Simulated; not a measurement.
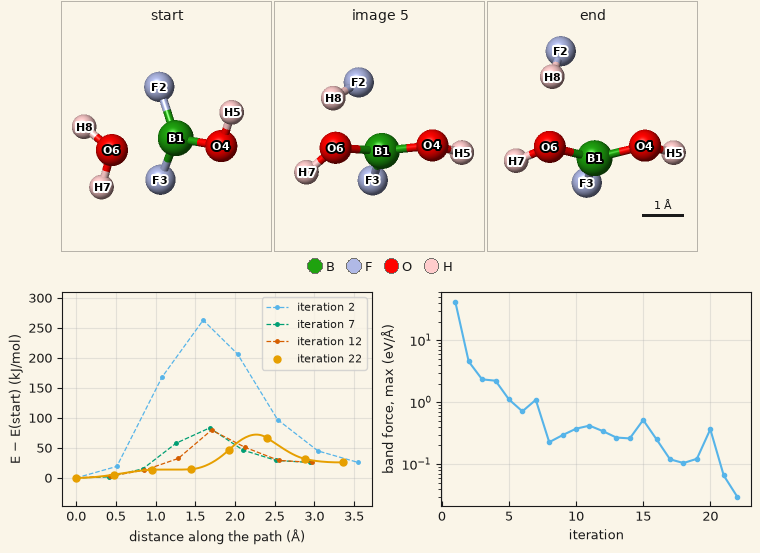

A nudged-elastic-band calculation for BH3O2F2. Images are numbered from 0 (start) to 7 (end). The plot follows the band through its iterations. The picture is a ball-and-stick view, seen from a free direction.

Method: RKS PBE/def2-SVP. Set-up: 6 movable images; no climbing image; force threshold 0.05 eV/Å; iteration limit 60; starting path through a guess of the saddle point.

> Judge this run.

The run is converged, with reservations. The band converged in 22 iterations. The largest component of the band force went from 42 to 0.03 eV/Å. No image climbed, so unless symmetry puts the highest image on the saddle point, the true maximum along this path can be higher. The first iteration put the highest image at 748.4 kJ/mol. Forward barrier 66.8 kJ/mol, backward barrier 41.0 kJ/mol, with image 5 at the top; the reaction energy is +25.9 kJ/mol.

Time and hardware: the PBE/def2-SVP path search behind this (8 atoms in its input) needed 58 s of wall time on 2 threads of AMD EPYC 9R45 (Zen 5), with a peak memory of 0.14 GiB. The host was shared with other jobs. The program was a development build.
